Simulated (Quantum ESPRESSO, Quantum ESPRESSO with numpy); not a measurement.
# KZnCl3 (invented, perovskite type): polar coupling, polarons and model mobilities, part 2 of 2

Wanted: Fröhlich constants, polaron energies and a first estimate of mobilities in KZnCl3 (invented, perovskite type). The cell was relaxed beforehand at this level; its volume lies 13.3 % under that of the starting entry.

Quantum ESPRESSO 7.5; DFT PBEsol, scalar-relativistic, plane waves, GBRV ultrasoft pseudopotentials.

So far, mean eps_0 (ions relaxed, fixed cell): step 6 (modes, infrared intensities and the static constant) 26.2.

### 7. Zone-centre modes with the field of longitudinal waves

Contents of dynmat.in:

```
 &input
    fildyn='g.dyn',
    asr='simple',
    fileig='dynmat.eig',
    q(1)=1.0,
    q(2)=0.0,
    q(3)=0.0,
 /
```

Launch:

```
> dynmat.x -in dynmat.in > dynmat.out
```

The program printed:

```text
[banner, memory and clock lines left out]
Program DYNMAT v.7.5

     Reading Dynamical Matrix from file g.dyn
     ...Force constants read
     ...epsilon and Z* read

     Polarizability (A^3 units)
     multiply by 0.531347 for Clausius-Mossotti correction
        24.216397    0.000000    0.000000
         0.000000   24.216397    0.000000
         0.000000    0.000000   24.216397

     IR activities are in (D/A)^2/amu units

# mode   [cm-1]    [THz]      IR
    1     -0.00   -0.0000    0.0000
    2     -0.00   -0.0000    0.0000
    3      0.00    0.0000    0.0000
[...]
freq (    6) =       1.894636 [THz] =      63.198240 [cm-1]
[...]
freq (    7) =       1.983471 [THz] =      66.161458 [cm-1]
[...]
freq (    8) =       1.983471 [THz] =      66.161458 [cm-1]
[...]
freq (   14) =       7.031238 [THz] =     234.536862 [cm-1]
[...]
freq (   15) =       8.530598 [THz] =     284.550127 [cm-1]
[...]
( -0.049547   0.000000     0.000000   0.000000     0.000000   0.000000   )
 (  0.920551   0.000000    -0.000000   0.000000    -0.000000   0.000000   )
 **************************************************************************
```

Run time: 0.57 s. Hardware: 1 thread of Intel Xeon Platinum 8488C (Sapphire Rapids), shared host; peak memory 0.15 GiB.

### 8. Polaron and mobility models

The masses and dielectric data now enter closed formulas: Feynman's polaron for polar coupling, and, with the potentials and the stiffness, relaxation times for acoustic, polar and impurity scattering.

This step: DFT PBEsol, scalar-relativistic, plane waves, GBRV ultrasoft pseudopotentials (Quantum ESPRESSO with numpy post-processing).

This step gave:

```yaml
electron_hydrogenic_level: 4.47 meV, effective-mass donor or acceptor, conductivity mass and static constant
electron_bohr_radius: 61.5 Å
```

Parabolic valleys; elastic rates added, polar scattering with in-scattering (Rode's ladder). Electrons at 300 K, model:

```tsv
n = N_ionised (cm^-3)	mobility (cm²/Vs)	|S| (uV/K)	conductivity (S/cm)	power factor (uW/cm K²)
1.00e15	74.1	880	0.0119	0.00919
1.00e16	74	682	0.119	0.0551
1.00e17	73.4	485	1.18	0.276
1.00e18	70.8	295	11.4	0.987
1.00e19	77.9	133	125	2.21
1.00e20	136	34	2170	2.49
```

Isotropic Froehlich model, one effective LO mode; binding, v, w, mass and radius near 0 K, while the mobility takes v and w at 300 K. Polarons, by row:

```tsv
carrier	Froehlich alpha	alpha hw (meV)	Feynman binding energy (meV)	v	w	model mass v²/w² (band masses)	radius (Å)	Hellwarth mobility at 300 K (cm²/Vs)
electron	2.49	68.7	71.5	3.28	2.59	1.6	38.6	41.3
hole	11	303	435	15.4	1.16	177	2.49	0.137
```

300 K, model. The mobility, electron, mobility by carriers:

```tsv
carriers (cm^-3)	mobility, electron, mobility (cm²/Vs)
1.0e15	74.1
1.0e16	74
1.0e17	73.4
1.0e18	70.8
1.0e19	77.9
1.0e20	136
```

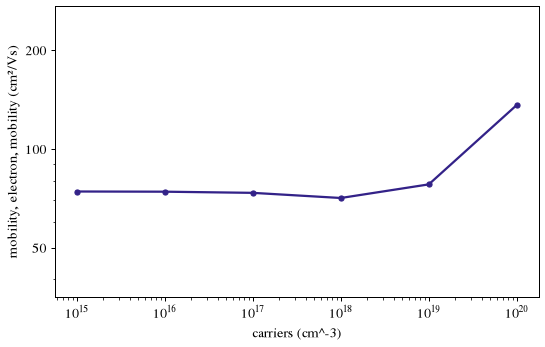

Mobility, electron, mobility against carriers.

Models at n = N_ionised = 1e16 cm^-3; no intervalley or optical deformation scattering. Table of electron mobility by temperature; values in cm²/Vs:

```tsv
temperature (K)	Hellwarth polaron	acoustic	polar optical	impurity	total
100	194	95400	934	82900	894
150	86.9	52000	266	1.3e5	262
200	59.5	33800	139	1.9e5	138
300	41.3	18400	74.4	3.1e5	74
400	34.3	12000	55.7	4.5e5	55.4
500	30.4	8560	47	5.9e5	46.6
700	25.9	5170	38.2	9.1e5	37.8
```

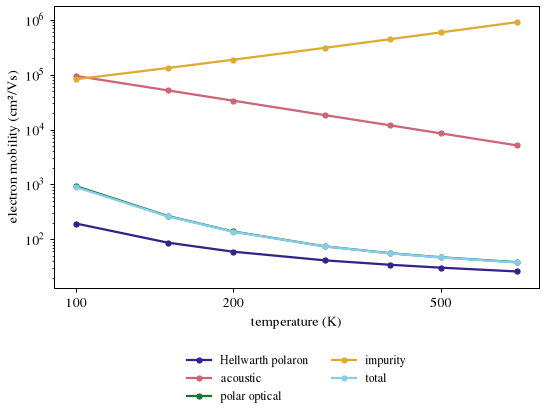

Electron mobility, plotted against temperature.

Models at n = N_ionised = 1e16 cm^-3; no intervalley or optical deformation scattering. Table of hole mobility, Hellwarth polaron by temperature:

```tsv
temperature (K)	hole mobility, Hellwarth polaron (cm²/Vs)
100	3.77
150	0.752
200	0.3
300	0.137
400	0.119
500	0.124
700	0.148
```

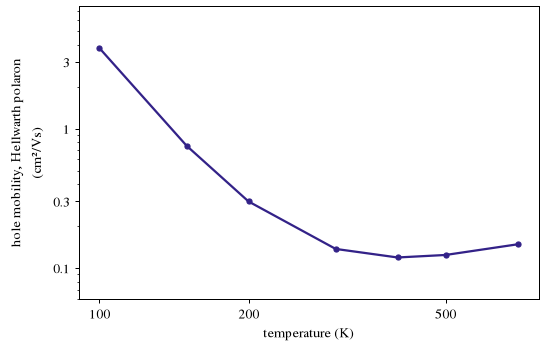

Hole mobility, Hellwarth polaron against temperature.

Formulas: α = (e²/4πε₀ħ)(1/ε∞ − 1/ε₀)√(m/2ħω) with the density-of-states mass of one valley; Feynman's variational v and w at temperature (Ōsaka), with Hellwarth's mobility on the conductivity mass; acoustic rate ∝ D² kT g(E)/C; Brooks–Herring impurities; elastic rates added at each energy, and the polar term solved with its in-scattering on Rode's ladder of energies E ± ħω; hydrogenic level 13.6 eV · m/ε₀² on the conductivity mass.

The models took:

| Item | Value |
| --- | --- |
| masses from | DFT PBEsol, scalar-relativistic, plane waves, GBRV ultrasoft pseudopotentials  |
| coupling from | DFT PBEsol, scalar-relativistic, plane waves, GBRV ultrasoft pseudopotentials  |
| ε∞ | 3.646  |
| ε static | 26.18  |
| LO energy | 27.62 meV, effective (Hellwarth-Biaggio B) |
| longitudinal modulus | 69.1 GPa |
| potential reference | deepest semicore band  |
| electron DOS mass | 0.225 m_e, one valley and band |
| electron conductivity mass | 0.225 m_e |
| electron valleys or bands | 1  |
| electron deformation potential | 3.09 eV (0.5 at least) |
| hole DOS mass | 4.37 m_e, one valley and band |
| hole conductivity mass | 1.62 m_e |
| hole valleys or bands | 3  |

### 9. What came out

```yaml
electron_polaron: α = 2.49, binding 71.5 meV, Hellwarth mobility (polar modes) 41.3 cm²/Vs at 300 K
hole_polaron: α = 11, binding 435 meV, Hellwarth mobility (polar modes) 0.137 cm²/Vs at 300 K
electron_mobility_model_300_k_1e17_cm_minus3: 73.4 cm²/Vs
electron_hydrogenic_level: 4.47 meV, effective-mass donor or acceptor, conductivity mass and static constant
electron_bohr_radius: 61.5 Å
```

What this shows: The electron couples with intermediate strength. The hole couples strongly (α over 6): the continuum model fails near the lattice spacing, and a small polaron is likely. No relaxation-time mobility is given for the hole: its polar coupling is too strong for a scattering picture. The continuum model cannot tell whether a carrier traps itself on a few atoms, as holes do in many halides and oxides. The polaron radius of the hole lies under the size of the cell, where the continuum picture fails. Two models stand side by side: the polaron model dresses the carrier and counts polar modes alone, while the relaxation-time model keeps the bare mass and adds acoustic and impurity scattering, so their mobilities need not agree. Hellwarth's formula also reads low where kT is well under the phonon energy, by about 3kT/2ħω. For electrons at 300 K and 1e16 cm⁻³ the polar optical scattering limits the model's mobility. These are closed-form models on parabolic, isotropic bands, good for trends. They leave out intervalley, optical deformation and piezoelectric scattering, so where polar coupling is weak the mobilities can be several times too high, for holes up to ten times. Semilocal functionals usually give gaps that are too small, and light masses that are too light along with them. The structure was built on a prototype and is not known to exist; its stability against other structures was not tested. Without spin–orbit coupling the valence top is threefold; the coupling would split off one band and change the heavy-hole masses.

[Launcher and loader lines and one remark on files are left out of these logs.]

[Logs are printed without paths, hosts, clocks, repeated set-up lines and the standing remarks that a program may print on its own settings, such as how far it seeks lower states.]

[Hosts, paths, dates, database ids (printed as entryN), source tags and the programs' standing remarks are cut or masked in the printed files.]
